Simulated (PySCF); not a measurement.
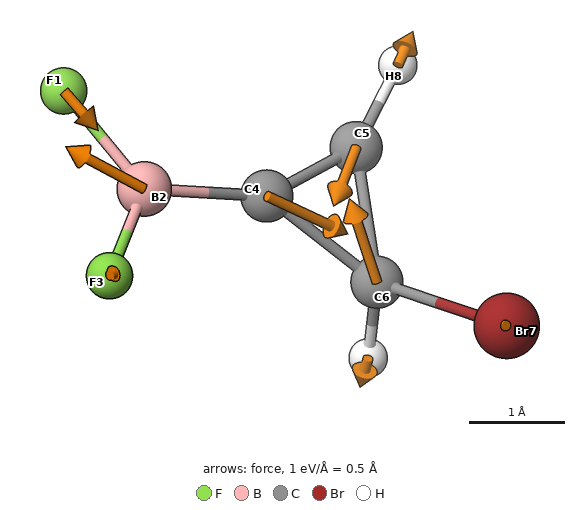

Starting geometry of C3H2BBrF2 with the computed forces as orange arrows. A ball-and-stick model, seen at a tilt.

The start comes from GFN2-xTB. Its atoms were then displaced at random by about 0.01 Å.

All numbers below come from PBE0-D3(BJ)/def2-SVP geometry optimisation, gas phase in PySCF 2.14.0, density-fitted response routines. 

### What follows when this structure is relaxed?

It isn't relaxed: the largest force vector, on a C atom, is 2.28 eV/Å. The final displacements follow the starting forces only in part (cosine between the two patterns 0.35). After 11 geometry steps the energy has fallen by 0.099 eV. The atom that moves furthest after the best rigid fit is an F atom (0.083 Å). Largest moves by element: F 0.083 Å, C 0.049 Å, Br 0.048 Å, H 0.034 Å, B 0.016 Å. Near-neighbour distances that change, for instance: C–C 1.531 → 1.486 Å, B–C 1.507 → 1.542 Å, B–F 1.347 → 1.317 Å, C–H 1.073 → 1.096 Å. Among the angles between lasting bonds that change: F–B–C 123.1° → 120.7°, B–C–C 153.2° → 150.9°, F–B–F 116.1° → 118.2°. Cost: 83 s on 1 thread of Arm Neoverse V1, with other jobs on the host.
